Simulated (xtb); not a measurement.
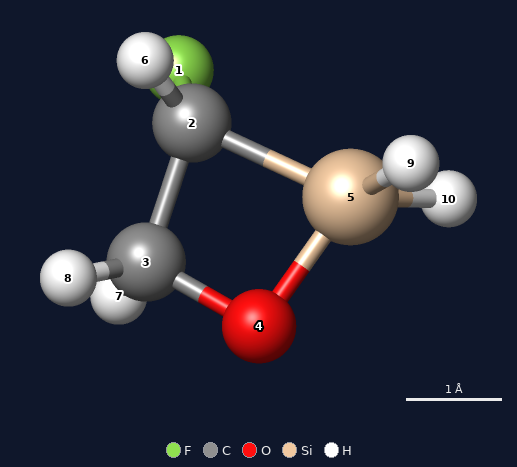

Fig. 1: The structure as given in the input (ball-and-stick view, seen at a tilt; atoms are numbered from 1 in the order of the input). Bond lengths as drawn: C–C 1.54 Å, C–F 1.38 Å, C–H 1.09 Å, C–O 1.44 Å, C–Si 1.90 Å, H–Si 1.49 Å and O–Si 1.67 Å.

**Energy and gradient calculation, with input and output: C2H5FOSi**

- system: C2H5FOSi, SMILES FC1CO[SiH2]1
- method: GFN1-xTB (xtb 6.7.1)

The geometry comes from this level: PBE0-D4/def2-TZVP.

The program's output:
```
* xtb version 6.7.1
   ID    Z sym.   atoms
    1    9 F      1
    2    6 C      2, 3
    3    8 O      4
    4   14 Si     5
    5    1 H      6-10

           -------------------------------------------------
          |                Calculation Setup                |
           -------------------------------------------------

          program call               : xtb geom.xyz --grad --gfn 1 --json -P 1
          coordinate file            : geom.xyz
          omp threads                :                     1

           -------------------------------------------------
          |                 G F N 1 - x T B                 |
           -------------------------------------------------

      * Hamiltonian:
        H0-scaling (s, p, d)           1.850000    2.250000    2.000000
        zeta-weighting                 0.000000
      * Dispersion:
        s8                             2.400000
        a1                             0.630000
        a2                             5.000000
        s9                             0.000000
      * Repulsion:
        kExp                           1.500000
        rExp                           1.000000
      * Coulomb:
        alpha                          2.000000
        third order                    atomic
        anisotropic                    false
      * Halogen bond correction:
        rad-scale                      1.300000
        damping                        0.440000

          ...................................................
          :                      SETUP                      :
          :.................................................:
          :  # basis functions                  36          :
          :  # atomic orbitals                  35          :
          :  # shells                           21          :
          :  # electrons                        30          :
          :  # halogen bonds                     0          :
          :  max. iterations                   250          :
          :  Hamiltonian                  GFN1-xTB          :
          :  restarted?                      false          :
          :  GBSA solvation                  false          :
          :  PC potential                    false          :
          :  electronic temp.          300.0000000     K    :
          :  accuracy                    1.0000000          :
          :  -> integral cutoff          0.2500000E+02      :
          :  -> integral neglect         0.1000000E-07      :
          :  -> SCF convergence          0.1000000E-05 Eh   :
          :  -> wf. convergence          0.2000000E-04 e    :
          :  Broyden damping             0.4000000          :
          :  net charge                          0          :
          :  unpaired electrons                  0          :
          ...................................................

 iter      E             dE          RMSdq      gap      omega  full diag
   1    -18.7203722 -0.187204E+02  0.726E+00    5.56       0.0  T
   2    -18.7627066 -0.423344E-01  0.431E+00    5.77       1.0  T
   3    -18.7632199 -0.513317E-03  0.778E-01    5.65       1.0  T
   4    -18.7637754 -0.555440E-03  0.112E-01    5.75       1.0  T
   5    -18.7638145 -0.391619E-04  0.375E-02    5.71       1.0  T
   6    -18.7638187 -0.422399E-05  0.106E-02    5.72       3.0  T
   7    -18.7638192 -0.494397E-06  0.321E-03    5.72       9.8  T
   8    -18.7638193 -0.530254E-07  0.539E-04    5.72      58.7  T
   9    -18.7638193 -0.276395E-08  0.424E-05    5.72     745.7  T
  10    -18.7638193 -0.768807E-11  0.148E-05    5.72    2133.6  T

   *** convergence criteria satisfied after 10 iterations ***

         #    Occupation            Energy/Eh            Energy/eV
      -------------------------------------------------------------
         1        2.0000           -0.8314051             -22.6237
       ...           ...                  ...                  ...
         9        2.0000           -0.5589228             -15.2091
        10        2.0000           -0.5324752             -14.4894
        11        2.0000           -0.5198252             -14.1452
        12        2.0000           -0.4938981             -13.4397
        13        2.0000           -0.4716134             -12.8333
        14        2.0000           -0.4622265             -12.5778
        15        2.0000           -0.4277897             -11.6408 (HOMO)
        16                         -0.2176542              -5.9227 (LUMO)
        17                         -0.1802158              -4.9039
        18                         -0.1563136              -4.2535
        19                         -0.1132026              -3.0804
        20                         -0.1012424              -2.7549
       ...                                ...                  ...
        35                          1.3806776              37.5702
      -------------------------------------------------------------
                  HL-Gap            0.2101355 Eh            5.7181 eV
             Fermi-level           -0.3227220 Eh           -8.7817 eV

 SCC (total)                   0 d,  0 h,  0 min,  0.006 sec
 SCC setup                      ...        0 min,  0.000 sec (  1.172%)
 Dispersion                     ...        0 min,  0.000 sec (  0.464%)
 classical contributions        ...        0 min,  0.000 sec (  0.103%)
 integral evaluation            ...        0 min,  0.001 sec ( 22.409%)
 iterations                     ...        0 min,  0.002 sec ( 34.424%)
 molecular gradient             ...        0 min,  0.002 sec ( 39.584%)
 printout                       ...        0 min,  0.000 sec (  1.669%)

         :::::::::::::::::::::::::::::::::::::::::::::::::::::
         ::                     SUMMARY                     ::
         :::::::::::::::::::::::::::::::::::::::::::::::::::::
         :: total energy             -18.654931140680 Eh    ::
         :: gradient norm              0.043162493426 Eh/a0 ::
         :: HOMO-LUMO gap              5.718077823232 eV    ::
         ::.................................................::
         :: SCC energy               -18.763819291787 Eh    ::
         :: -> electrostatic           0.057364453631 Eh    ::
         :: repulsion energy           0.111832203541 Eh    ::
         :: dispersion energy         -0.002944052434 Eh    ::
         :: halogen bond corr.         0.000000000000 Eh    ::
         :: add. restraining           0.000000000000 Eh    ::
         :: total charge              -0.000000000000 e     ::
         :::::::::::::::::::::::::::::::::::::::::::::::::::::

           -------------------------------------------------
          |                Property Printout                |
           -------------------------------------------------

    * Orbital Energies and Occupations

         #    Occupation            Energy/Eh            Energy/eV
      -------------------------------------------------------------
         1        2.0000           -0.8314051             -22.6237
       ...           ...                  ...                  ...
         3        2.0000           -0.6700913             -18.2341
         4        2.0000           -0.6559149             -17.8484
         5        2.0000           -0.6077677             -16.5382
         6        2.0000           -0.5947434             -16.1838
         7        2.0000           -0.5844308             -15.9032
         8        2.0000           -0.5663721             -15.4118
         9        2.0000           -0.5589228             -15.2091
        10        2.0000           -0.5324752             -14.4894
        11        2.0000           -0.5198252             -14.1452
        12        2.0000           -0.4938981             -13.4397
        13        2.0000           -0.4716134             -12.8333
        14        2.0000           -0.4622265             -12.5778
        15        2.0000           -0.4277897             -11.6408 (HOMO)
        16                         -0.2176542              -5.9227 (LUMO)
        17                         -0.1802158              -4.9039
        18                         -0.1563136              -4.2535
        19                         -0.1132026              -3.0804
        20                         -0.1012424              -2.7549
        21                         -0.0775867              -2.1112
        22                         -0.0708172              -1.9270
        23                         -0.0648543              -1.7648
        24                         -0.0166721              -0.4537
        25                         -0.0010386              -0.0283
        26                          0.0260524               0.7089
       ...                                ...                  ...
        35                          1.3806776              37.5702
      -------------------------------------------------------------
                  HL-Gap            0.2101355 Eh            5.7181 eV
             Fermi-level           -0.3227220 Eh           -8.7817 eV

  Mulliken/CM5 charges         n(s)   n(p)   n(d)
     1     -0.29532 -0.31888   1.831  5.464  0.000
     2      0.11384  0.11191   1.043  2.843  0.000
     3      0.19386  0.13022   1.003  2.803  0.000
     4     -0.44149 -0.49231   1.672  4.770  0.000
     5      0.41965  0.20684   1.231  1.625  0.725
     6      0.02675  0.08782   0.973  0.000  0.000
     7      0.04543  0.10926   0.955  0.000  0.000
     8      0.03062  0.09297   0.969  0.000  0.000
     9     -0.05132  0.03127   1.051  0.000  0.000
    10     -0.04201  0.04089   1.042  0.000  0.000

Wiberg/Mayer (AO) data.
largest (>0.10) Wiberg bond orders for each atom

 ---------------------------------------------------------------------------
     #   Z sym  total        # sym  WBO       # sym  WBO       # sym  WBO
 ---------------------------------------------------------------------------
     1   9      0.997 --     2      0.884
     2   6      3.807 --     3      0.965     6      0.955     5      0.921
                             1      0.884
     3   6      3.895 --     8      0.978     7      0.977     2      0.965
                             4      0.872
     4   8      2.262 --     5      1.305     3      0.872
     5  14      4.239 --     4      1.305    10      0.927     9      0.926
                             2      0.921
     6   1      1.014 --     2      0.955
     7   1      1.012 --     3      0.977
     8   1      1.014 --     3      0.978
     9   1      0.996 --     5      0.926
    10   1      0.995 --     5      0.927
 ---------------------------------------------------------------------------

Topologies differ in total number of bonds
Writing topology from bond orders to xtbtopo.mol

 dipole moment from electron density (au)
     X       Y       Z
  -0.0563   0.0204   0.6023  total (Debye):    1.539

           -------------------------------------------------
          | TOTAL ENERGY              -18.654931140680 Eh   |
          | GRADIENT NORM               0.043162493426 Eh/α |
          | HOMO-LUMO GAP               5.718077823232 eV   |
           -------------------------------------------------

------------------------------------------------------------------------
------------------------------------------------------------------------
 total:
 *  cpu-time:     0 d,  0 h,  0 min,  0.010 sec
 * ratio c/w:     1.000 speedup
 SCF:
 *  cpu-time:     0 d,  0 h,  0 min,  0.006 sec
 * ratio c/w:     1.000 speedup
```

Standard error:
```
normal termination of xtb
```

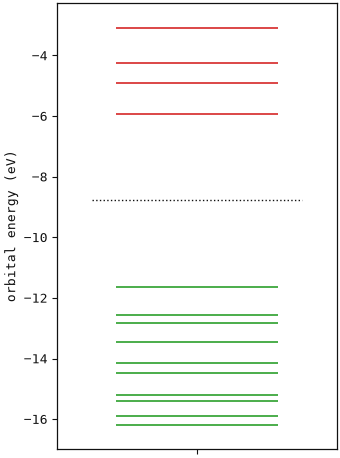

Fig. 2: Orbital energies near the frontier; the dotted line parts filled from empty levels, and levels within 0.02 eV of each other stand side by side. Highest filled −11.64 eV, lowest empty −5.92 eV, 5.72 eV apart.

This output came from the following input.

Input (geom.xyz):
```
10

F     -1.82040    -0.32780    -0.81090
C     -0.87610    -0.08310     0.16690
C      0.29070    -1.08980     0.15330
O      1.42990    -0.21640    -0.01190
Si     0.51030     1.16210    -0.20680
H     -1.39050    -0.02380     1.12780
H      0.19730    -1.77340    -0.69550
H      0.40080    -1.66510     1.07600
H      0.82080     2.22870     0.78040
H      0.52020     1.73730    -1.57630
```

File .CHRG:
```
0
```

File .UHF:
```
0
```

Run as:
```bash
xtb geom.xyz --grad --gfn 1 --json -P 1 > geom.out 2> xtb.err
```

Results in brief:

| quantity | value |
| --- | --- |
| outcome | converged |
| electrons treated | 30 |
| total energy | −18.654931 hartree |
| dispersion energy | −0.002944 hartree |
| basis functions | 36 |
| largest force | 1.442 eV/Å |
| HOMO | −11.64 eV |
| LUMO | −5.92 eV |
| dipole moment | 1.54 D |
| hardware | 1 thread of Arm Neoverse V2, 24 GiB of memory available, shared host |
| peak memory | 0.076 GiB |
